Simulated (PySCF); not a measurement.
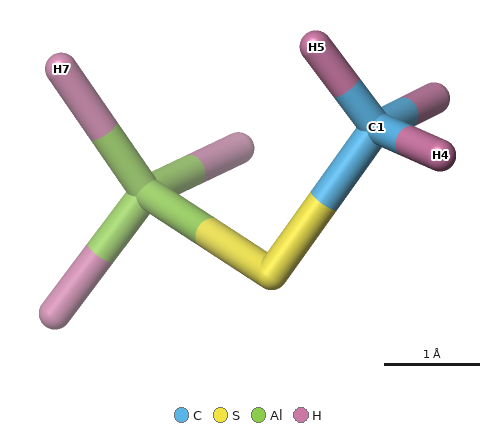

*The structure as given in the input (stick view, seen at a tilt; atoms are numbered from 1 in the order of the input). Sticks mark near contacts.*

Bond lengths as drawn: Al–H 1.65 Å, Al–S 2.40 Å, C–H 1.11 Å and C–S 1.95 Å.

# Run report: CH6AlS (charge −1), calculation of the molecule and its ions

The run: calculation of the molecule and its ions of CH6AlS, charge −1. Method and program: EOM-CCSD/x2c-SVPall, RHF, sfX2C (PySCF 2.14.0).

The geometry was optimised with XLYP/pc-0.

## Input (job.py)
```python
import numpy
from pyscf import gto, cc

molecule = gto.M(
    atom=[
    ('C', (-0.816097, 1.102701, -0.985304)),
    ('S', (-0.603733, -0.834614, -0.964167)),
    ('Al', (0.669320, -1.150958, 1.051008)),
    ('H', (-1.411927, 1.361760, -1.883348)),
    ('H', (0.174892, 1.596594, -1.038851)),
    ('H', (-1.347995, 1.440173, -0.073506)),
    ('H', (2.114338, -0.353614, 0.956598)),
    ('H', (0.879778, -2.784201, 1.114708)),
    ('H', (-0.170379, -0.592250, 2.360710)),
],
    charge=-1,
    basis='x2c-svpall',
    max_memory=1860,
    verbose=3,
)

mf = molecule.RHF()
mf = mf.x2c()
mf.kernel()

mycc = cc.CCSD(mf, frozen=11)
mycc.kernel()
energy = mycc.e_tot
print('Final energy', energy)

e, vec = mycc.eaccsd(nroots=2)
roots = numpy.atleast_1d(e) * 27.211386
print('EOM-EA-CCSD roots (eV)')
for i, w in enumerate(roots, 1):
    print('%3d %10.4f' % (i, w))
```

Run on 1 thread of AMD EPYC (Zen 3), 64 GiB of memory available, shared host.

Run as:
```bash
OMP_NUM_THREADS=1 python job.py
```

## Log
```
converged SCF energy = -682.131071714668
E(CCSD) = -682.5486518236813  E_corr = -0.4175801090137515
Final energy -682.5486518236813
EOM-EA-CCSD roots (eV)
  1     7.3304
  2     7.8477
```

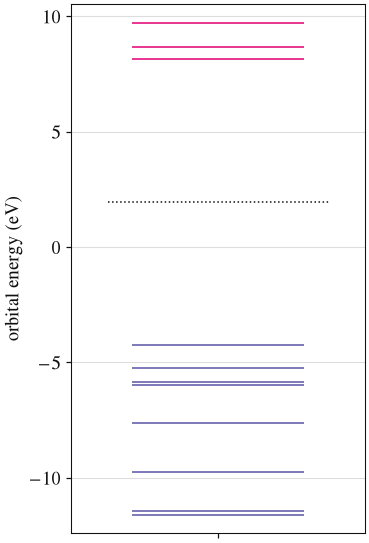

*Orbital energies near the frontier (SCF reference); the dotted line parts filled from empty levels, and levels within 0.02 eV of each other stand side by side.*

Highest filled −4.25 eV, lowest empty 8.17 eV, 12.42 eV apart.

## Summary

- outcome: converged
- total energy: −682.548652 hartree
- SCF energy: −682.131072 hartree
- correlation energy: −0.417580 hartree
- basis functions: 80
- T1 diagnostic: 0.010
- HOMO of the SCF reference: −4.25 eV
- LUMO of the SCF reference: 8.17 eV
- wall time: 13 s
- peak memory: 0.49 GiB
